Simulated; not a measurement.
# YbFe$_{3}$: single-point calculation

The run: single-point calculation of YbFe$_{3}$ (Pm-3m, 4 atoms in the cell). Method and program: DFT PBE, scalar-relativistic, plane waves, PAW, spin-polarised.

The structure was built on a prototype by a generator; it need not be a known phase. It belongs to a series of runs on one base structure; here: ferrimagnetic in the cell, signs ++-. Figures and captions count atoms from 1; the log counts them from 0 in places.

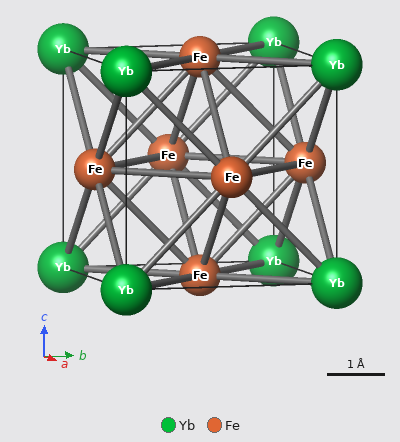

Fig. 1: The structure as given in the input (ball-and-stick view of the cell of the calculation, seen slightly off an axis). An atom can appear more than once, as a periodic image. Near neighbours in the periodic cell (some may lie outside the picture): Yb has 12 Fe at 2.77 Å; Fe has 8 Fe at 2.77 Å and 4 Yb at 2.77 Å.

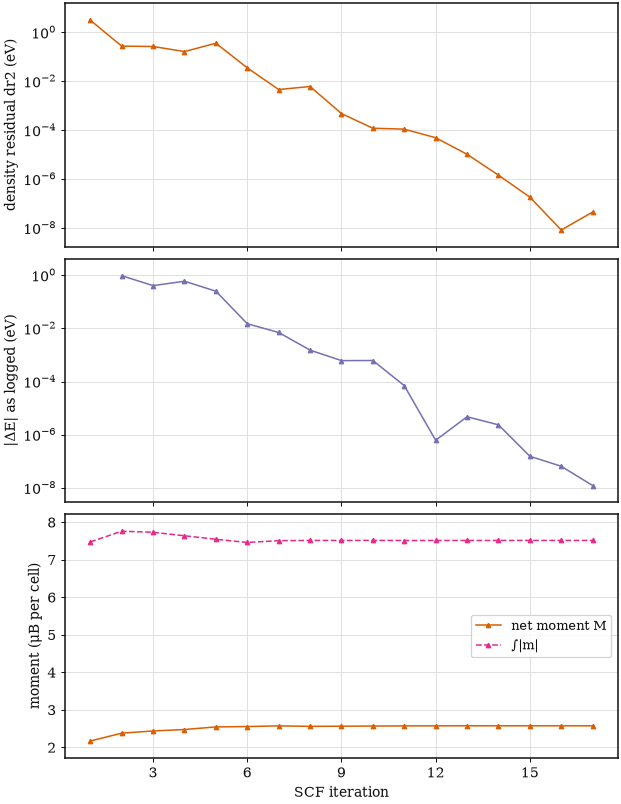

Fig. 2: Convergence of the self-consistent field: density residual dr2, size of the energy change and magnetic moment against the SCF iteration. The residual falls unevenly and jumps up by a factor of two or more 2 times on the way down. The net moment goes from 2.2 to 2.6 μB per cell.

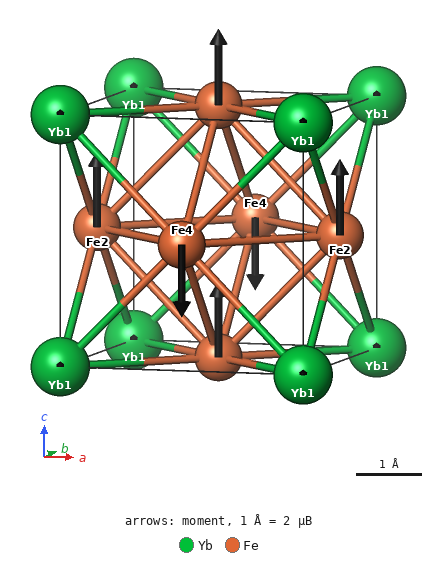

Fig. 3: Magnetic moments of the sites as black arrows (ball-and-stick view of the cell of the calculation, seen slightly off an axis; atoms are numbered from 1 in the order of the input); small moments hardly show. The run is collinear, so the axis drawn is arbitrary. Site moments: Fe2, Fe3 (2.38 μB); Fe4 (−2.27 μB); Yb1 (0.17 μB). They are counted near the atoms and needn't add up to the moment of the cell.

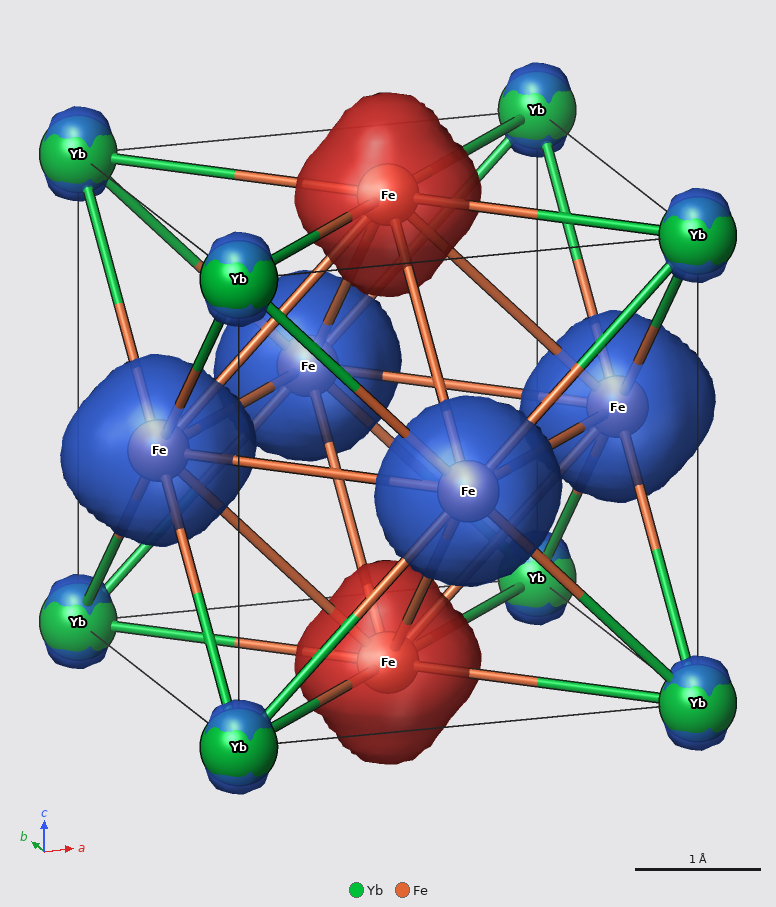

Fig. 4: Isosurfaces of the magnetisation density (up minus down) at +0.3 (blue) and −0.3 e/Å³ (red), seen slightly off an axis. Sticks mark near contacts. The outline is the cell set on symmetry axes of the magnetic structure. The spin density sits on Fe: +2.4 μB (×2) and −2.3 μB in one cell of 4 atoms: ferrimagnetic. The cell of the calculation (4 atoms) carries 2.6 μB net. Core electrons are frozen (PAW), so the fields are smoothed inside the atomic spheres.

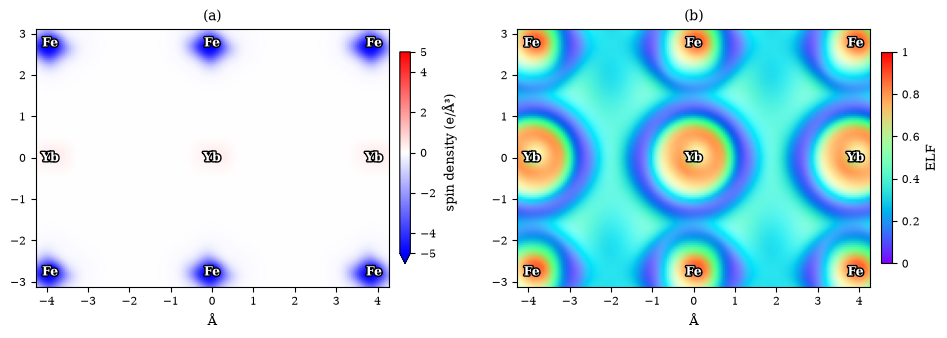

Fig. 5: (a) spin density; (b) electron localisation function on the (110) plane of the conventional cell of the magnetic structure. Atoms in the plane: Yb and Fe. Yb–Fe (2.77 Å): the ELF is about 0.15 at the midpoint (no shared electron pair). The strong features right at Yb and Fe lie inside the PAW spheres (semicore, d or f shells) and say nothing about bonding. The spin density sits on Fe: +2.4 μB (×2) and −2.3 μB in one cell of 4 atoms: ferrimagnetic. The cell of the calculation (4 atoms) carries 2.6 μB net.

The input and output of the run follow.

Input:
```yaml
crystal:
  lattice:
    - [3.9152044762, 0.0, 0.0]
    - [0.0, 3.9152044762, 0.0]
    - [0.0, 0.0, 3.9152044762]
  atoms:
    - { symbol: Yb, position: [0.0, 0.0, 0.0] }
    - { symbol: Fe, position: [0.0, 0.5, 0.5], spin: 2.5 }
    - { symbol: Fe, position: [0.5, 0.5, 0.0], spin: 2.5 }
    - { symbol: Fe, position: [0.5, 0.0, 0.5], spin: -2.5 }
basis:
  ecutwfc: 420
  ecutrho_ratio: 4
kpoints:
  mp_grid: { grid: [8, 8, 8] }
hamiltonian:
  xc: pbe
scf:
  occupations: { method: gaussian, width: 0.05 }
output:
  forces: true
  stress: true
  eigenvalues: true
  populations: true
  write_density: true
  write_potential: true
  elf: true
  volumetric_format: npy
magnetization:
  spin_polarized: true
```

Command:
```bash
dft run input.yaml --threads 2 --pin off --max-ram 2662MiB --backend cpu --events-out ev --progress --plain --runs-dir out
```

What the program printed:
```
Yb: projections on atomic orbitals take those of the free atom [Kr 4d10] 4f14 5s2 5p6 5d0 6s2, of charge +0.00 (hamiltonian.pseudopotentials.projection_atoms); the dataset's partial waves leave at most 1.5e-4 of an orbital's norm unspanned inside its sphere
Engine: dft, aarch64-unknown-linux-gnu
Pseudopotentials: kind: paw
Pseudopotential: Yb, paw, valence charge 24, recommended cutoff 420 eV (normal), Yb.paw
Pseudopotential: Fe, paw, valence charge 16, recommended cutoff 420 eV (normal), Fe.paw
Functional definition: PBE
  parameter kappa = 0.804
  parameter beta = 0.06672455060314922
  exchange = pbe_x(kappa = kappa, mu = beta*pi^2/3)
  correlation = pbe_c(beta = beta)
Crystal: 4 atoms, lattice volume = 60.015 Å³
Basis set: ecut = 420 eV, 1189 PW (Γ), exchange–correlation on 54×54×54 points (8 copies of the dense FFT grid, shifted against one another)
Bands: 48, of which v1, the nominal top of the filled ones, is band 36 counted from 1 (35 counted from 0)
Symmetry: 16 space group operations
Space group: P4/mmm (ITA 123), of the structure as read, at distance tolerance 3.9e-5 Å
Magnetic group: BNS 123.339 (UNI 999), of the structure as read, at distance tolerance 3.9e-5 Å
k-points: 75 of 512
Non-local potential: Yb, projectors of the file, l = 0: 3, l = 1: 2, l = 2: 2, l = 3: 3
Non-local potential: Fe, projectors of the file, l = 0: 3, l = 1: 2, l = 2: 3, l = 3: 1
PAW form: soft (Blöchl's): semilocal exchange-correlation on the pseudo side does not see the compensation charge
PAW one-centre angular grid: Yb, 590 points (default); XC on 64 Gauss nodes
PAW one-centre angular grid: Fe, 590 points (default); XC on 64 Gauss nodes
Initial density: superposition of atomic densities (chi_scale 0.1, normalization cell)
Starting moments: Σ|m| = 7.5 μB on 3 of 4 sites
Initial wavefunctions: pseudopotential atomic-orbital guess
Functional: x = pbe(κ = 0.804, μ = 0.2195149727645171), c = pbe(β = 0.06672455060314922)
SCF iter   1: F=—  HF=-27233.938468 eV  |F-HF|=—  |Δ(HF+E_count)|=         —  Δρ=4.68e-2 (↑4.68e-2 ↓4.59e-2)  dr2=3.15e0  dr2_m=1.45e-1  M=2.167 μB ∫|m|=7.473 μB  β_m=0.30  ethr=3.10e-3  ⟨swp⟩=6.0  Hψ=30304  notcnv=0  defer=10
Mixer restart at iter 1: flushing history
preconditioner: auto → Kerker (q_TF=auto, 2.812 Å⁻¹)  [metal: Δε(μ)=0.001 eV  Ē_g=8.089 eV  σ=0.050 eV  W_gap=0.02  n_scr=26 (ndim 8)  ℏωp=32.5 eV  f_vac=0.000  D(μ)=8.67/eV (n_scr^D=146)]
spin=Collinear: Kerker preconditioning applied to the charge; magnetization (m = ρ↑ − ρ↓) channel mixes plain (no charge-response kernel on spin).
SCF iter   2: F=—  HF=-27232.976436 eV  |F-HF|=—  |Δ(HF+E_count)|=   9.62e-1  Δρ=2.42e-2 (↑1.73e-2 ↓2.42e-2)  dr2=2.74e-1  dr2_m=1.59e-1  M=2.377 μB ∫|m|=7.760 μB  β_m=0.34  ethr=3.10e-3  ⟨swp⟩=3.9  Hψ=14095  notcnv=0  defer=600
SCF iter   3: F=—  HF=-27233.383067 eV  |F-HF|=—  |Δ(HF+E_count)|=   4.07e-1  Δρ=1.71e-2 (↑1.35e-2 ↓1.71e-2)  dr2=2.65e-1  dr2_m=6.72e-2  M=2.435 μB ∫|m|=7.731 μB  β_m=0.57  ethr=3.81e-4  ⟨swp⟩=3.0  Hψ=12673  notcnv=0  defer=595
SCF iter   4: F=—  HF=-27233.979077 eV  |F-HF|=—  |Δ(HF+E_count)|=   5.96e-1  Δρ=1.04e-2 (↑1.04e-2 ↓8.73e-3)  dr2=1.64e-1  dr2_m=2.25e-2  M=2.474 μB ∫|m|=7.638 μB  β_m=0.76  ethr=3.68e-4  ⟨swp⟩=3.8  Hψ=13761  notcnv=0  defer=600
SCF iter   5: F=—  HF=-27234.229609 eV  |F-HF|=—  |Δ(HF+E_count)|=   2.51e-1  Δρ=1.30e-2 (↑1.30e-2 ↓1.09e-2)  dr2=3.61e-1  dr2_m=1.46e-2  M=2.543 μB ∫|m|=7.545 μB  β_m=0.58  ethr=2.28e-4  ⟨swp⟩=3.8  Hψ=14030  notcnv=0  defer=618
SCF iter   6: F=—  HF=-27234.244588 eV  |F-HF|=—  |Δ(HF+E_count)|=   1.50e-2  Δρ=5.93e-3 (↑4.33e-3 ↓5.93e-3)  dr2=3.53e-2  dr2_m=9.63e-4  M=2.553 μB ∫|m|=7.460 μB  β_m=0.91  ethr=2.28e-4  ⟨swp⟩=3.6  Hψ=13825  notcnv=0  defer=618
SCF iter   7: F=—  HF=-27234.237580 eV  |F-HF|=—  |Δ(HF+E_count)|=   7.01e-3  Δρ=1.67e-3 (↑1.64e-3 ↓1.67e-3)  dr2=4.59e-3  dr2_m=1.17e-4  M=2.571 μB ∫|m|=7.507 μB  β_m=0.89  ethr=4.90e-5  ⟨swp⟩=2.8  Hψ=14020  notcnv=0  defer=611
SCF iter   8: F=—  HF=-27234.239096 eV  |F-HF|=—  |Δ(HF+E_count)|=   1.52e-3  Δρ=1.99e-3 (↑1.99e-3 ↓1.83e-3)  dr2=6.11e-3  dr2_m=9.32e-5  M=2.558 μB ∫|m|=7.514 μB  β_m=0.72  ethr=6.37e-6  ⟨swp⟩=2.5  Hψ=13997  notcnv=0  defer=611
SCF iter   9: F=—  HF=-27234.238483 eV  |F-HF|=—  |Δ(HF+E_count)|=   6.13e-4  Δρ=6.38e-4 (↑6.38e-4 ↓6.19e-4)  dr2=4.77e-4  dr2_m=4.99e-5  M=2.562 μB ∫|m|=7.513 μB  β_m=0.86  ethr=6.37e-6  ⟨swp⟩=2.0  Hψ=11520  notcnv=0  defer=611
SCF iter  10: F=—  HF=-27234.239102 eV  |F-HF|=—  |Δ(HF+E_count)|=   6.19e-4  Δρ=4.68e-4 (↑4.68e-4 ↓2.50e-4)  dr2=1.20e-4  dr2_m=4.33e-5  M=2.566 μB ∫|m|=7.515 μB  β_m=0.93  ethr=6.62e-7  ⟨swp⟩=2.4  Hψ=12580  notcnv=0  defer=611
SCF iter  11: F=—  HF=-27234.239172 eV  |F-HF|=—  |Δ(HF+E_count)|=   7.00e-5  Δρ=3.27e-4 (↑2.22e-4 ↓3.27e-4)  dr2=1.10e-4  dr2_m=5.38e-6  M=2.570 μB ∫|m|=7.512 μB  β_m=0.96  ethr=1.67e-7  ⟨swp⟩=2.8  Hψ=13604  notcnv=0  defer=611
SCF iter  12: F=—  HF=-27234.239171 eV  |F-HF|=—  |Δ(HF+E_count)|=   6.17e-7  Δρ=2.01e-4 (↑1.13e-4 ↓2.01e-4)  dr2=4.91e-5  dr2_m=1.54e-6  M=2.572 μB ∫|m|=7.513 μB  β_m=0.98  ethr=1.53e-7  ⟨swp⟩=2.5  Hψ=11120  notcnv=0  defer=611
SCF iter  13: F=—  HF=-27234.239166 eV  |F-HF|=—  |Δ(HF+E_count)|=   4.73e-6  Δρ=7.53e-5 (↑5.53e-5 ↓7.53e-5)  dr2=1.03e-5  dr2_m=9.55e-8  M=2.573 μB ∫|m|=7.513 μB  β_m=0.72  ethr=6.82e-8  ⟨swp⟩=2.0  Hψ=9695  notcnv=0  defer=611
SCF iter  14: F=—  HF=-27234.239164 eV  |F-HF|=—  |Δ(HF+E_count)|=   2.35e-6  Δρ=2.96e-5 (↑2.96e-5 ↓2.42e-5)  dr2=1.44e-6  dr2_m=3.09e-8  M=2.573 μB ∫|m|=7.513 μB  β_m=0.65  ethr=1.43e-8  ⟨swp⟩=2.0  Hψ=11693  notcnv=0  defer=611
SCF iter  15: F=—  HF=-27234.239164 eV  |F-HF|=—  |Δ(HF+E_count)|=   1.54e-7  Δρ=1.44e-5 (↑1.44e-5 ↓5.97e-6)  dr2=1.82e-7  dr2_m=2.66e-8  M=2.573 μB ∫|m|=7.514 μB  β_m=0.83  ethr=2.01e-9  ⟨swp⟩=2.0  Hψ=11454  notcnv=0  defer=611
SCF iter  16: F=—  HF=-27234.239164 eV  |F-HF|=—  |Δ(HF+E_count)|=   6.47e-8  Δρ=5.02e-6 (↑5.02e-6 ↓3.12e-6)  dr2=8.20e-9  dr2_m=4.68e-9  M=2.572 μB ∫|m|=7.514 μB  β_m=0.91  ethr=2.53e-10  ⟨swp⟩=2.1  Hψ=12149  notcnv=0  defer=611
SCF iter  17: F=-27234.239164 eV  HF=-27234.239164 eV  |F-HF|=5.87e-8  |Δ(HF+E_count)|=   1.22e-8  Δρ=5.99e-6 (↑3.86e-6 ↓5.99e-6)  dr2=4.46e-8  dr2_m=2.65e-9  M=2.572 μB ∫|m|=7.514 μB  ethr=1.14e-11  ⟨swp⟩=14.5  Hψ=58468  notcnv=0
SCF 1 converged in 17 iterations: F = -27234.239164 eV  dr2 = 4.46e-8
  greatest PAW one-centre occupation: 1.002 electrons in one spin orbital (limit 2), on the Fe atom at site 2 (counted from 0), in its partial waves of l = 1
WARN: an SCF from ferromagnetic starting moments (0.00, 2.50, 2.50, 2.50 Bohr magnetons, atom by atom) was not made, by what the run has read of turns of its moments that order reads lower: the deck asks for what bars it, or types moments that do (magnetization.spin_polarized, in the input reference, names some of the keys), or the run goes by scf.lower_state_search: light, the default, which as a rule tries one only behind a close that has lost an order of both signs, or on which an open d or half-filled 4f shell of a PAW file has lost a moment that was set nearer to Hund's than to what is left; or, under a Hubbard U, one that names an f shell that the input leaves bare beside given moments, or a larger moment for a shell of low spin that is given one. standard, with a start from the atoms, tries one behind each close (in a relaxation, ahead of its steps or at their end). To set out from that order, type those moments (crystal.atoms[].spin; where shells were raised to Hund's moment, beside crystal.symmetry.detect: false) under scf.lower_state_search: light. The bands of the close that named these starting moments, or of the one ahead of a search that led to it (under cold or Methfessel-Paxton smearing those of the Gaussian ahead of it) read a cost of -667.51 meV for the turn to them, carried on from a small turn (-667.51 by the pairs of d shells alone)
SCF converged after 17 iterations
Magnetization: 2.5725 μB (37.2862 up, 34.7138 down)
Absolute magnetization: 7.5332 μB (∫|ρ↑−ρ↓|, with the PAW one-centre terms)
Spin contamination: 2.2865 ħ² per cell (⟨S²⟩ above its minimum at these occupations)
Per-site moments (μB) at R_I (Å): [(0.1670320838081783, 1.1419928993768398), (2.3806391598454604, 1.1419928993768398), (2.3806391598454604, 1.1419928993768398), (-2.2661947116407286, 1.1419928993768398)]
Free energy (F): -27234.239164 eV
Harris-Foulkes:  -27234.239164 eV  (|F-HF|=5.87e-8)
Internal energy: -27234.229102 eV  (E = F + TS)
E sigma→0 (E₀):  -27234.234133 eV
Entropy (-TS):   -0.010062 eV (-2.516 meV/atom)
Fermi energy:    16.894823 eV
--- Per-component energies (eV) ---
  E_band       = -564.993277
  E_kinetic    = 1418.800354
  E_local      = -11758.790050  (includes V_loc(G=0)·N_el)
  E_nonlocal   = 1186.393001
  E_hartree    = 5009.804864
  E_xc         = -520.832300
  E_vxc        = -663.725509  (∫ρ·V_xc dr)
  E_paw        = -11443.638426  (= ΣΔE_a)
  E_vpaw       = -767.268661  (= ΣTr[D̂ρ^β])
  E_aug_tail   = 0.002318  (compensation charges beyond the density's cutoff)
  E_ewald      = -11125.968861
  E_smearing   = -0.010062  (= −TS)
  E_closure    = -0.000000  (closes the sum)
  Σ components = -27234.239164   (vs F -27234.239164, Δ=0.00e0)
--- Forces (eV/Å), atoms counted from 1 ---
  atom   1  Yb     0.00000000     0.00000000     0.00000000
  atom   2  Fe     0.00000000     0.00000000    -0.00000000
  atom   3  Fe     0.00000000     0.00000000     0.00000000
  atom   4  Fe    -0.00000000     0.00000000     0.00000000
  max |Σ_I F_I| component: 6.23e-29 eV/Å
--- Stress (GPa, compression-positive) ---
       -1.307149       0.000000       0.000000
        0.000000       1.781963       0.000000
        0.000000       0.000000      -1.307149
  P = ⅓ Tr σ = -0.2774 GPa (-2.774 kbar)
--- Band table (eV; the first three rows and the last of 150) ---
  k-point 0 ↑: bands = ["-71.2705", "-71.2563", "-68.7638", "-37.3877", "-37.3877", "-37.3677", "-37.3510", "-37.1987", "-37.1987", "-34.8756", "-34.8756", "-34.8477", "-34.1488", "-6.3841", "-6.3841", "-6.3779", "9.6350", "12.7627", "13.1339", "13.1794", "13.6205", "13.6205", "13.6581", "15.0507", "15.0507", "15.4766", "16.1209", "16.1540", "16.1540", "16.1660", "16.1907", "16.1907", "16.2386", "16.3870", "16.4716", "16.8641", "17.2282", "17.5635", "17.5635", "19.8831", "19.8831", "19.8899", "20.3737", "20.6873", "23.6695", "23.6695", "24.1151", "26.3911"]
  k-point 1 ↑: bands = ["-71.2700", "-71.2568", "-68.7638", "-37.3867", "-37.3866", "-37.3670", "-37.3516", "-37.2002", "-37.1998", "-34.8774", "-34.8755", "-34.8478", "-34.1462", "-6.4080", "-6.3846", "-6.3784", "9.8368", "12.8495", "13.1920", "13.2731", "13.6715", "13.6881", "13.7204", "14.9909", "15.0470", "15.4185", "16.0483", "16.1252", "16.1447", "16.1491", "16.1669", "16.1784", "16.2481", "16.3170", "16.5688", "16.8165", "17.2506", "17.3863", "17.5638", "18.7797", "19.8741", "19.9130", "20.3692", "21.3497", "23.6300", "23.6317", "23.9639", "26.7596"]
  k-point 2 ↑: bands = ["-71.2684", "-71.2583", "-68.7638", "-37.3844", "-37.3841", "-37.3650", "-37.3533", "-37.2038", "-37.2023", "-34.8819", "-34.8755", "-34.8480", "-34.1400", "-6.4651", "-6.3857", "-6.3798", "10.4138", "13.0398", "13.2997", "13.5504", "13.8180", "13.8823", "13.9055", "14.8251", "15.0056", "15.2571", "15.6371", "16.0287", "16.0877", "16.1061", "16.1390", "16.2095", "16.2691", "16.2848", "16.5489", "16.7972", "17.0519", "17.2857", "17.5645", "17.6886", "19.6591", "19.8102", "20.0977", "21.9745", "23.5360", "23.8965", "23.9963", "25.9675"]
  k-point 74 ↓: bands = ["-71.1878", "-68.6278", "-68.6278", "-37.4054", "-37.1633", "-37.1633", "-34.7960", "-34.7960", "-34.7717", "-34.7406", "-34.6768", "-34.6398", "-34.0763", "-6.4623", "-6.4623", "-6.4419", "13.1196", "13.1196", "13.3665", "13.8795", "14.6024", "14.8702", "15.8159", "15.9786", "15.9786", "16.1808", "16.3032", "16.3032", "16.3196", "16.3790", "16.3790", "16.4352", "16.9596", "17.0949", "17.0949", "17.2359", "17.8499", "17.9355", "17.9355", "18.2888", "18.2888", "18.3781", "19.8788", "19.9199", "19.9199", "24.1279", "24.3855", "25.3740"]
--- Löwdin populations: 4 sites ---
  site symbol       q [e]    m [muB]
     0     Yb     25.1192     0.0786
     1     Fe     15.4756     2.4217
     2     Fe     15.4756     2.4217
     3     Fe     15.4742    -2.3004
  spilling = 0.006323 (of n_electrons = 72.000000)
```

File populations.tsv:
```
# site	symbol	l	j	q_up	q_dn
# orbitals = lowdin
# n_electrons = 72.000000
# spilling = 0.006323
# projection_atom_Yb: [Kr 4d10] 4f14 5s2 5p6 5d0 6s2
0	Yb	0_5S	-	0.979497	0.979479
0	Yb	0_6S	-	0.384896	0.390773
0	Yb	1_5P	-	2.986940	2.986421
0	Yb	2_5D	-	1.397730	1.490250
0	Yb	3_4F	-	6.849859	6.673395
1	Fe	0_3S	-	0.980490	0.980982
1	Fe	0_4S	-	0.355566	0.338402
1	Fe	1_3P	-	2.994140	2.993554
1	Fe	2_3D	-	4.618442	2.214046
2	Fe	0_3S	-	0.980490	0.980982
2	Fe	0_4S	-	0.355566	0.338402
2	Fe	1_3P	-	2.994140	2.993554
2	Fe	2_3D	-	4.618442	2.214046
3	Fe	0_3S	-	0.980778	0.980588
3	Fe	0_4S	-	0.322856	0.379497
3	Fe	1_3P	-	2.993313	2.994466
3	Fe	2_3D	-	2.289969	4.532763
```

Summary:

- outcome: converged
- space group (tolerance 0.01 Å): Pm-3m (221)
- electrons treated: 72
- free energy: −27234.2392 eV
- Fermi energy: 16.895 eV
- gap on the k-point mesh: none (metallic)
- net moment of the cell: 2.57 μB
- integrated absolute moment: 7.53 μB
- pressure: −0.28 GPa
- largest force (length of the vector): under 0.001 eV/Å
- hardware: 2 threads of Arm Neoverse V2, 24 GiB of memory available, shared host
- wall time: 39 s (CPU time 76 s)
- peak memory: 0.65 GiB

Remarks:

The electronic state found may not be the lowest one. The program warns: another magnetic order may lie lower.
